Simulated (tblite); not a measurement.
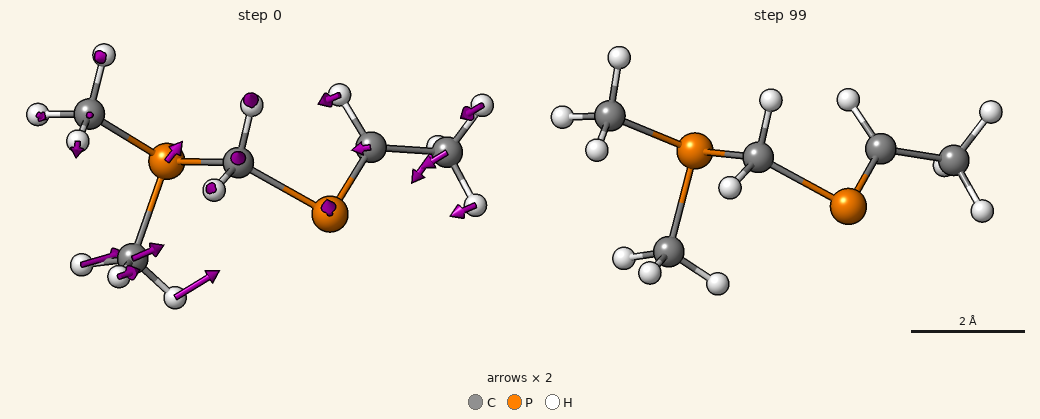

The structure of C$_{5}$H$_{12}$P$_{2}$ before (left) and after (right) a relaxation, at one scale. The purple arrows give the displacements, 2 times their true length.

The picture is a ball-and-stick view, seen at a tilt.

The calculation used GFN2-xTB geometry optimisation, gas phase (tblite). 

Question: What changed between the two?

Answer: The largest moves after the best rigid fit, 0.48 Å, are those of H atoms. Largest moves by element: H 0.48 Å, C 0.33 Å, P 0.24 Å. Near-neighbour distances that change, for instance: C–P 1.726 → 1.672 Å, C–P 1.905 → 1.867 Å, C–C 1.513 → 1.488 Å, C–H 1.114 → 1.095 Å. Bond angles that change, for instance: P–C–P 116.0° → 111.2°, C–P–C 101.1° → 97.8°, C–C–P 127.0° → 123.6°. After 99 geometry steps the energy has fallen by 4.20 kcal/mol.
